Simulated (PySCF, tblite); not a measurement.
# C3H11BOSi3: geometry, infrared bands and NMR shifts

What infrared bands and NMR shifts should C3H11BOSi3 (`C=C1CB[SiH2]O[SiH2][SiH2]1`) show?

Programs: tblite 0.8.0 and PySCF 2.14.0, with density-fitted response routines of our own. Each step states its level of theory. These are calculated values for one molecule in the gas phase, unless marked as measured. Atoms count from 0, in the outputs and in this text.

### Step 1. Starting geometry

19 atoms, charge 0, multiplicity 1; geometry from: force field or distance geometry start.

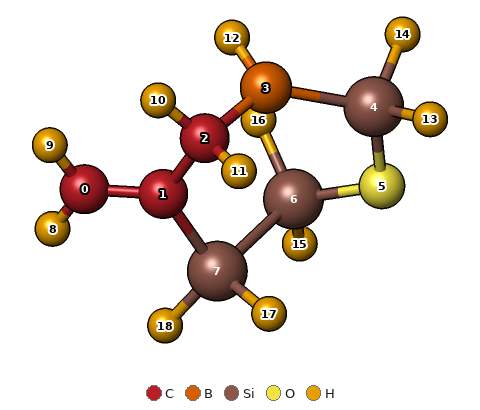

As it starts; carbon red, boron orange, silicon brown, oxygen yellow, hydrogen amber, atoms numbered.

### Step 2. Geometry optimisation with GFN2-xTB

What the job is given:

```
{"job": {"kind": "relax", "xc": "GFN2-xTB", "basis": "xTB"}, "charge": 0, "multiplicity": 1}
C     -1.871300    -1.822700    -0.397400
C     -1.112600    -0.918600     0.200400
C     -1.614700     0.485800     0.319500
B     -0.566600     1.401800    -0.447500
Si     1.093500     2.225200     0.068600
O      2.324300     1.097500     0.450100
Si     2.038300    -0.353100    -0.384800
Si     0.533600    -1.465100     0.877300
H     -1.544800    -2.848400    -0.494200
H     -2.858200    -1.551600    -0.801100
H     -2.627500     0.521000    -0.134600
H     -1.650500     0.810500     1.367600
H     -0.710300     1.311600    -1.617500
H      0.943000     3.146800     1.206000
H      1.609000     3.039300    -1.080500
H      3.219300    -1.205300    -0.541600
H      1.452800    -0.002200    -1.675900
H      0.582400    -0.966300     2.264200
H      0.750500    -2.896900     0.813900
```

On the command line:

```sh
$ OMP_NUM_THREADS=1 python probes_run.py task.json out
```

The driver reads the jobs from task.json and runs them one after another.

Output:

```text
step      E/eV     max force
  0    -612.85096    2.058
  1    -613.01551    1.345
  2    -613.13438    0.676
  3    -613.20697    0.888
  4    -613.32588    0.899
  5    -613.38174    0.565
  6    -613.42269    0.660
  7    -613.45983    0.557
  8    -613.50653    0.707
  9    -613.55048    0.553
 10    -613.58856    0.462
 11    -613.61483    0.468
 12    -613.63277    0.289
 13    -613.64790    0.255
 14    -613.66290    0.308
 15    -613.67824    0.441
 16    -613.69253    0.374
 17    -613.70328    0.232
 18    -613.71160    0.203
 19    -613.72024    0.271
 20    -613.72963    0.305
 21    -613.73801    0.197
 22    -613.74451    0.202
 23    -613.75006    0.189
 24    -613.75654    0.270
 25    -613.76430    0.272
 26    -613.77150    0.164
 27    -613.77740    0.160
 28    -613.78289    0.158
 29    -613.78824    0.165
 30    -613.79296    0.161
 31    -613.79680    0.123
 32    -613.80021    0.131
 33    -613.80385    0.132
 34    -613.80734    0.128
 35    -613.80964    0.169
 36    -613.81192    0.100
 37    -613.81414    0.101
 38    -613.81708    0.113
 39    -613.81956    0.106
 40    -613.82206    0.122
 41    -613.82415    0.116
 42    -613.82613    0.097
 43    -613.82767    0.084
 44    -613.82881    0.068
 45    -613.82955    0.051
 46    -613.83010    0.059
 47    -613.83073    0.061
 48    -613.83166    0.080
 49    -613.83291    0.109
 50    -613.83428    0.109
 51    -613.83534    0.073
 52    -613.83605    0.061
 53    -613.83675    0.070
 54    -613.83762    0.080
 55    -613.83851    0.081
 56    -613.83925    0.058
 57    -613.83987    0.063
 58    -613.84057    0.075
 59    -613.84145    0.116
 60    -613.84251    0.092
 61    -613.84368    0.063
 62    -613.84447    0.061
 63    -613.84529    0.083
 64    -613.84623    0.086
 65    -613.84709    0.065
 66    -613.84773    0.045
 67    -613.84829    0.058
 68    -613.84897    0.065
 69    -613.84982    0.066
 70    -613.85073    0.067
 71    -613.85157    0.081
 72    -613.85240    0.087
 73    -613.85336    0.091
 74    -613.85438    0.087
 75    -613.85533    0.070
 76    -613.85609    0.074
 77    -613.85676    0.060
 78    -613.85742    0.069
 79    -613.85826    0.070
 80    -613.85915    0.063
 81    -613.86016    0.080
 82    -613.86125    0.095
 83    -613.86229    0.098
 84    -613.86322    0.076
 85    -613.86395    0.058
 86    -613.86448    0.053
 87    -613.86518    0.076
 88    -613.86645    0.092
 89    -613.86801    0.098
 90    -613.86949    0.071
 91    -613.87070    0.078
 92    -613.87130    0.116
 93    -613.87198    0.136
 94    -613.87345    0.069
 95    -613.87443    0.065
 96    -613.87541    0.081
 97    -613.87632    0.078
 98    -613.87748    0.074
 99    -613.87856    0.074
100    -613.87940    0.061
101    -613.88016    0.104
102    -613.88111    0.102
103    -613.88232    0.080
104    -613.88298    0.086
105    -613.88387    0.077
106    -613.88496    0.059
107    -613.88585    0.052
108    -613.88639    0.064
109    -613.88722    0.065
110    -613.88868    0.083
111    -613.89089    0.102
112    -613.88909    0.172
113    -613.89270    0.068
114    -613.89313    0.053
115    -613.89363    0.062
116    -613.89403    0.048
117    -613.89448    0.058
118    -613.89509    0.067
119    -613.89586    0.062
120    -613.89684    0.081
121    -613.89779    0.062
122    -613.89855    0.061
123    -613.89903    0.047
124    -613.89943    0.040
125    -613.89987    0.046
126    -613.90034    0.045
127    -613.90068    0.059
128    -613.90119    0.054
129    -613.90164    0.038
130    -613.90219    0.045
131    -613.90256    0.052
132    -613.90295    0.045
133    -613.90319    0.037
134    -613.90337    0.029
135    -613.90354    0.031
136    -613.90376    0.039
137    -613.90402    0.049
138    -613.90428    0.051
139    -613.90454    0.042
140    -613.90480    0.035
141    -613.90507    0.032
142    -613.90532    0.037
143    -613.90554    0.041
144    -613.90577    0.030
145    -613.90604    0.030
146    -613.90639    0.035
147    -613.90679    0.043
148    -613.90716    0.041
149    -613.90746    0.028
150    -613.90771    0.035
151    -613.90800    0.048
152    -613.90844    0.057
153    -613.90913    0.066
154    -613.90998    0.063
155    -613.91083    0.059
156    -613.91139    0.073
157    -613.91210    0.052
158    -613.91277    0.046
159    -613.91357    0.054
160    -613.91418    0.061
161    -613.91504    0.067
162    -613.91604    0.077
163    -613.91708    0.072
164    -613.91717    0.099
165    -613.91817    0.054
166    -613.91845    0.048
167    -613.91882    0.028
168    -613.91897    0.027
169    -613.91915    0.032
170    -613.91930    0.027
171    -613.91946    0.025
172    -613.91960    0.041
173    -613.91978    0.052
174    -613.92003    0.054
175    -613.92038    0.048
176    -613.92079    0.059
177    -613.92119    0.055
178    -613.92157    0.052
179    -613.92192    0.043
180    -613.92228    0.040
181    -613.92258    0.051
182    -613.92280    0.076
183    -613.92311    0.050
184    -613.92348    0.031
185    -613.92372    0.027
186    -613.92406    0.041
187    -613.92436    0.041
188    -613.92466    0.035
189    -613.92494    0.039
190    -613.92522    0.038
191    -613.92548    0.049
192    -613.92581    0.044
193    -613.92619    0.039
194    -613.92649    0.041
195    -613.92674    0.038
196    -613.92693    0.031
197    -613.92709    0.024
198    -613.92727    0.030
199    -613.92743    0.033
200    -613.92756    0.025
201    -613.92767    0.024
202    -613.92778    0.025
203    -613.92789    0.026
204    -613.92803    0.026
205    -613.92816    0.040
206    -613.92834    0.049
207    -613.92857    0.044
208    -613.92882    0.033
209    -613.92905    0.031
210    -613.92924    0.027
211    -613.92936    0.045
212    -613.92949    0.026
213    -613.92958    0.017
214    -613.92965    0.025
215    -613.92970    0.018
216    -613.92976    0.015
217    -613.92979    0.013
218    -613.92981    0.011
219    -613.92984    0.013
220    -613.92988    0.017
221    -613.92991    0.016
222    -613.92995    0.012
223    -613.92998    0.011
224    -613.93000    0.010
```

Step by step: (not every step is listed)

```tsv
step	energy from step 0 (eV)	largest force (eV/Å)
0	0.0000	2.0583
1	-0.1645	1.3452
2	-0.2834	0.6759
3	-0.3560	0.8875
4	-0.4749	0.8991
5	-0.5308	0.5653
6	-0.5717	0.6598
7	-0.6089	0.5569
8	-0.6556	0.7073
29	-0.9373	0.1646
50	-0.9833	0.1093
71	-1.0006	0.0811
92	-1.0203	0.1157
113	-1.0417	0.0682
134	-1.0524	0.0294
155	-1.0599	0.0585
176	-1.0698	0.0594
197	-1.0761	0.0242
218	-1.0788	0.0114
219	-1.0789	0.0127
220	-1.0789	0.0166
221	-1.0789	0.0158
222	-1.0790	0.0119
223	-1.0790	0.0110
224	-1.0790	0.0100
```

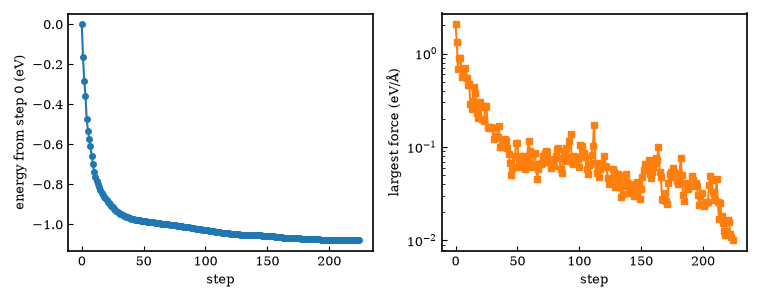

Energy and largest force along the relaxation.

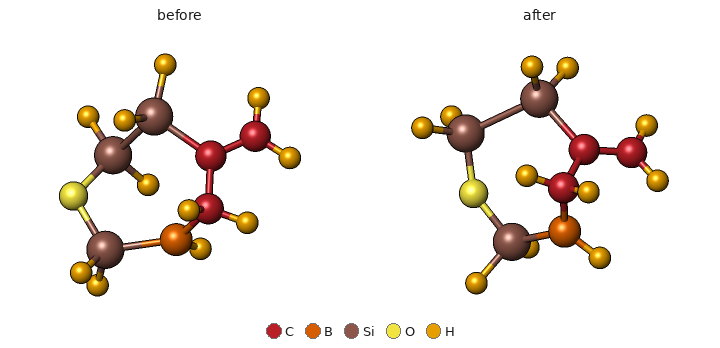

Before and after, at one scale.

Close pairs (by a distance rule), those that changed most:

```tsv
bond	before (Å)	after (Å)	change (Å)
O5–Si6	1.698	1.618	-0.080
Si4–O5	1.712	1.645	-0.068
Si6–Si7	2.257	2.308	+0.051
C1–Si7	1.862	1.901	+0.039
B3–Si4	1.924	1.959	+0.035
Si7–H18	1.450	1.473	+0.023
Si4–H14	1.500	1.476	-0.023
C0–H9	1.100	1.079	-0.021
```

The final coordinates are the input of the step that follows.

### Step 3. Harmonic vibrations with GFN2-xTB

What the job is given:

```
{"job": {"kind": "ir", "xc": "GFN2-xTB", "basis": "xTB"}, "charge": 0, "multiplicity": 1}
C     -1.947626    -1.162452    -0.756083
C     -1.060427    -0.785870     0.165208
C     -1.287597     0.466709     0.990069
B     -1.065103     1.418045    -0.240418
Si     0.705552     1.966140    -0.873441
O      1.890683     1.068790    -0.169803
Si     2.375902    -0.356494     0.422088
Si     0.539970    -1.752648     0.509986
H     -1.795497    -2.051981    -1.345728
H     -2.868797    -0.630592    -0.938596
H     -2.288338     0.467678     1.422297
H     -0.560722     0.518191     1.800647
H     -2.024693     1.789799    -0.808662
H      1.137096     3.332187    -0.531519
H      0.971571     1.793143    -2.315368
H      2.956209    -0.022992     1.728190
H      3.442686    -0.822879    -0.471261
H      0.324775    -2.346400     1.843784
H      0.544551    -2.879125    -0.438852
```

Output:

```text
mode    cm-1     km/mol
  1      32.2      0.43
  2      64.3      3.30
  3      65.5      1.91
  4     104.6      9.63
  5     157.3      7.02
  6     198.0      4.17
  7     255.0      2.71
  8     316.4     17.25
  9     345.0      2.19
 10     358.7     28.54
 11     383.9     41.12
 12     411.8     28.01
 13     457.8     25.52
 14     467.9      0.74
 15     546.3     37.71
 16     579.6      6.16
 17     607.0      9.84
 18     614.2     22.76
 19     621.7     24.88
 20     640.5     33.76
 21     657.9    300.02
 22     666.0     42.04
 23     695.8     22.15
 24     729.4    338.38
 25     773.8    495.37
 26     789.2     56.10
 27     801.8    341.45
 28     815.5    131.88
 29     867.8     33.74
 30     900.6     28.94
 31     939.5      4.57
 32    1011.2      7.55
 33    1039.1    357.52
 34    1056.8     92.05
 35    1147.3     29.63
 36    1168.2     25.04
 37    1190.4      4.94
 38    1416.0      0.88
 39    1495.4      0.50
 40    1635.0      1.99
 41    2136.1    266.59
 42    2149.4    265.71
 43    2169.8    179.34
 44    2178.6    219.69
 45    2188.9    839.39
 46    2207.4    210.50
 47    2602.5    135.00
 48    2975.7     46.07
 49    2990.3     31.39
 50    3076.1     31.77
 51    3101.7     30.78
```

Which atoms move in the most intense modes:

```tsv
cm⁻¹	km/mol	atoms
658	300.0	H17 25 %, H18 19 %, Si7 14 %
729	338.4	H15 18 %, H16 15 %, H17 13 %
774	495.4	H15 16 %, H16 16 %, H17 14 %, H18 13 %
802	341.4	H14 37 %, H13 35 %
1039	357.5	O5 63 %, Si6 10 %
2136	266.6	H14 82 %, H13 12 %
2149	265.7	H17 85 %
2189	839.4	H16 42 %, H15 36 %, H18 15 %
```

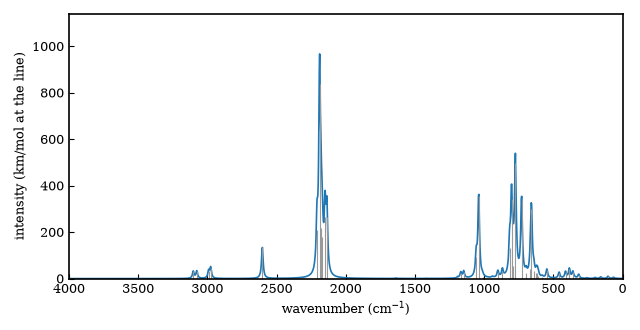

The infrared spectrum from these modes, unscaled. Lines are broadened to a width of 14 cm⁻¹ (Lorentzian).

### Step 4. NMR shieldings: PBE0/pcSseg-1

Same as in step 3 but for these lines:

```diff
@@ -1,2 +1,2 @@
-{"job": {"kind": "ir", "xc": "GFN2-xTB", "basis": "xTB"}, "charge": 0, "multiplicity": 1}
+{"job": {"kind": "nmr", "xc": "PBE0", "basis": "pcSseg-1"}, "charge": 0, "multiplicity": 1}
 C     -1.947626    -1.162452    -0.756083
```

Level: GIAO PBE0/pcSseg-1 NMR shielding, non-relativistic, gas phase.

Output:

```text
coarse grid: 17128 points
cycle   1  E = -1088.6391481840  dE =  8.416e-01  |g| = 8.213e-01  |ddm| = 4.038e+00
cycle   2  E = -1088.3609966379  dE =  2.782e-01  |g| = 1.434e+00  |ddm| = 2.384e+00
cycle   3  E = -1088.7648054341  dE = -4.038e-01  |g| = 1.222e-01  |ddm| = 1.852e+00
cycle   4  E = -1088.7674170726  dE = -2.612e-03  |g| = 5.770e-02  |ddm| = 1.885e-01
cycle   5  E = -1088.7682853746  dE = -8.683e-04  |g| = 9.833e-03  |ddm| = 6.701e-02
cycle   6  E = -1088.7683118755  dE = -2.650e-05  |g| = 2.816e-03  |ddm| = 1.480e-02
cycle   7  E = -1088.7683139584  dE = -2.083e-06  |g| = 9.422e-04  |ddm| = 3.958e-03
final grid: 150912 points
cycle   8  E = -1088.8233500710  dE = -2.847e-05  |g| = 9.313e-03  |ddm| = 2.900e-02
cycle   9  E = -1088.8233296235  dE =  2.045e-05  |g| = 1.356e-02  |ddm| = 2.085e-02
cycle  10  E = -1088.8233690774  dE = -3.945e-05  |g| = 1.495e-03  |ddm| = 1.319e-02
cycle  11  E = -1088.8233695546  dE = -4.772e-07  |g| = 2.573e-04  |ddm| = 1.422e-03
cycle  12  E = -1088.8233695700  dE = -1.538e-08  |g| = 8.561e-05  |ddm| = 3.566e-04
cycle  13  E = -1088.8233695717  dE = -1.693e-09  |g| = 4.087e-05  |ddm| = 1.378e-04
cycle  14  E = -1088.8233695721  dE = -4.111e-10  |g| = 7.867e-06  |ddm| = 4.597e-05
converged SCF energy = -1088.8233695721

GIAO shielding tensors (ppm)
atom      isotropic    diamagn.    paramagn.     s11        s22        s33       span
  0 C       37.648     252.531    -214.883    -83.815     45.312    151.447    235.263
  1 C       55.596     267.432    -211.836    -57.471     47.886    176.372    233.843
  2 C      147.434     251.193    -103.759    110.421    141.313    190.567     80.146
  3 B       37.689     198.625    -160.936    -38.820     11.166    140.721    179.541
  4 Si     373.722     879.520    -505.798    292.141    364.063    464.963    172.822
  5 O      351.860     401.875     -50.015    246.195    399.726    409.660    163.465
  6 Si     387.097     879.356    -492.259    338.453    350.285    472.555    134.102
  7 Si     420.822     883.196    -462.375    366.208    417.285    478.973    112.765
  8 H       25.255      31.440      -6.185     21.667     24.009     30.090      8.423
  9 H       25.493      30.855      -5.361     20.962     24.680     30.837      9.875
 10 H       28.347      31.322      -2.976     24.394     25.989     34.657     10.263
 11 H       28.546      33.332      -4.786     24.795     28.778     32.066      7.271
 12 H       24.917      31.617      -6.700     19.970     26.244     28.536      8.566
 13 H       26.184      28.018      -1.834     22.243     24.863     31.445      9.202
 14 H       26.111      28.936      -2.826     22.665     24.644     31.023      8.358
 15 H       26.011      28.690      -2.679     22.721     24.324     30.988      8.267
 16 H       26.138      28.379      -2.241     22.517     24.472     31.424      8.908
 17 H       27.342      29.930      -2.588     24.539     25.288     32.201      7.662
 18 H       27.524      30.817      -3.293     24.145     25.699     32.729      8.583
```

It took 77 s on 1 thread of Arm Neoverse N1, shared host; peak memory 1 GiB.

Shifts follow as δ = σ(reference) − σ, with reference shieldings (ppm) from runs at the same level and on the same kind of geometry: 1H TMS 31.72, 13C TMS 186.9, 29Si TMS 349.2, 17O H2O 336.1, 11B BF3·OEt2 100.1. The references are single molecules in the gas phase, so shifts against H2O, NH3, PH3, H3PO4 or CFCl3 are not on the usual liquid scales and can be off by tens of ppm. Atoms listed in one row are averaged.

```tsv
atoms	environment	σ (ppm)	δ (ppm)	δ scaled to CDCl3
C0	terminal =CH2 carbon	37.6	149.3	143.8
C1	fully substituted alkene carbon	55.6	131.3	126.3
C2	allylic sp3 CH2 bonded to B	147.4	39.5	36.6
H12	hydrogen on a boron bonded to C, Si, in a 7-membered ring	24.92	6.80	–
H8	hydrogen on a terminal =CH2 carbon	25.26	6.46	6.20
H9	hydrogen on a terminal =CH2 carbon	25.49	6.22	5.97
H15, H16	hydrogen on a silicon bonded to O, Si, in a 7-membered ring	26.07	5.64	–
H13, H14	hydrogen on a silicon bonded to B, O, in a 7-membered ring	26.15	5.57	–
H17, H18	hydrogen on a silicon bonded to C, Si, in a 7-membered ring	27.43	4.28	–
H10, H11	hydrogen on an allylic sp3 CH2 bonded to B	28.45	3.27	3.19
B3	boron bonded to C, Si, H, in a 7-membered ring	37.7	62.4	–
Si4	silicon bonded to B, O, 2 H, in a 7-membered ring	373.7	-24.6	–
Si6	silicon bonded to O, Si, 2 H, in a 7-membered ring	387.1	-37.9	–
Si7	silicon bonded to C, Si, 2 H, in a 7-membered ring	420.8	-71.7	–
O5	oxygen bonded to 2 Si, in a 7-membered ring	351.9	-15.8	–
```

The scaled column applies a straight-line fit of computed shieldings to shifts measured in CDCl3 (root-mean-square error 0.16 ppm for H, 1.9 ppm for C).

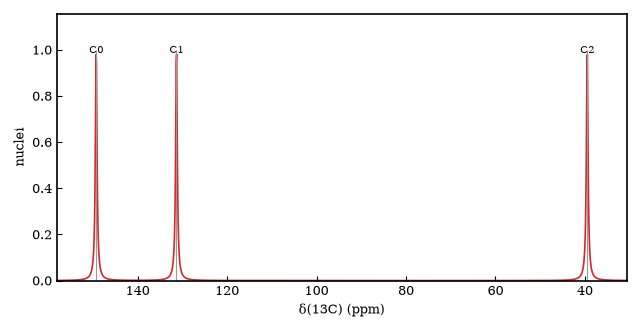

13C lines at the computed shifts, without couplings. Lines are broadened to a width of 0.44 ppm (Lorentzian).

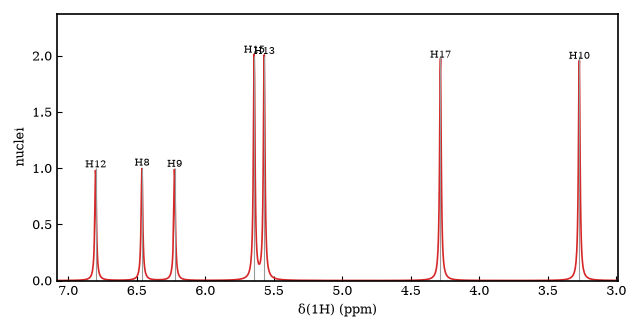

1H lines at the computed shifts, without couplings. Lines are broadened to a width of 0.01 ppm (Lorentzian).

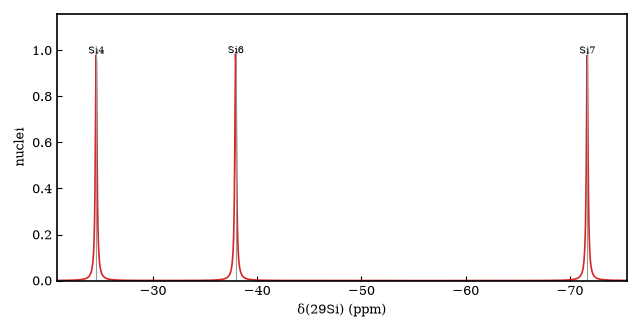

29Si lines at the computed shifts, without couplings. Lines are broadened to a width of 0.19 ppm (Lorentzian).

The run also stored atomic charges by several schemes (e):

```tsv
atoms	Mulliken	IAO	Hirshfeld	ESP fit
C0	-0.02	-0.28	-0.07	-0.42
C1	-0.67	-0.20	-0.06	0.04
C2	-0.24	-0.38	-0.14	-0.28
B3	-0.16	-0.16	0.06	0.14
Si4	0.79	0.86	0.32	0.36
O5	-0.74	-0.89	-0.31	-0.39
Si6	0.65	0.75	0.32	0.46
Si7	0.31	0.39	0.23	0.19
```

ESP fit charges:

C0 -0.42; C1 0.04; C2 -0.28; B3 0.14; Si4 0.36; O5 -0.39; Si6 0.46; Si7 0.19; H8 0.18; H9 0.20; H10 0.12; H11 0.09; H12 -0.09; H13 -0.09; H14 -0.12; H15 -0.12; H16 -0.11; H17 -0.08; H18 -0.08

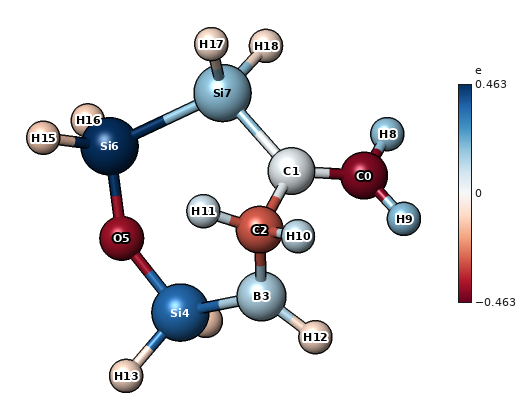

ESP fit charges, as colours on the atoms.

Mayer bond orders: C0–C1 1.87, C1–C2 0.96, C2–B3 0.97, B3–Si4 0.93, Si4–O5 0.87, O5–Si6 0.95, Si6–Si7 0.89, Si7–C1 0.82.

Ring of atoms C1, C2, B3, Si4, O5, Si6, Si7: NICS(0) -1.7, NICS(1) -2.1, NICS(1)zz 3.1 ppm (means of both faces; NICS(1) differs between them: -3.9 and -0.2).

### Step 5. What came out

| quantity | value |
| --- | --- |
| strongest single infrared mode (GFN2-xTB) | 2189 cm⁻¹, 839 km/mol |
| zero-point energy (GFN2-xTB) | 78.3 kcal/mol |
| 13C shifts against TMS (PBE0/pcSseg-1) | 149.3, 131.3, 39.5 ppm |
| 1H shifts against TMS (PBE0/pcSseg-1, means over atoms taken as alike) | 6.80, 6.46, 6.22, 5.64, 5.57, 4.28, 3.27 ppm |
| 11B shifts against BF3·OEt2 (PBE0/pcSseg-1) | 62.4 ppm |
| 29Si shifts against TMS (PBE0/pcSseg-1) | -24.6, -37.9, -71.7 ppm |
| 17O shifts against H2O (PBE0/pcSseg-1) | -15.8 ppm |

Over 224 steps the energy fell by 1.079 eV; of the close pairs, O5–Si6 changed most, 1.698 to 1.618 Å. All 51 modes are real, so the xTB geometry is a minimum. The strongest single mode, at 2189 cm⁻¹, moves mainly H16 and H15. Unscaled tight-binding wavenumbers are off by several per cent, some by more. Its intensities can rank the bands wrongly. The most deshielded carbon is C0 (terminal =CH2 carbon), at 149.3 ppm: the olefinic region.
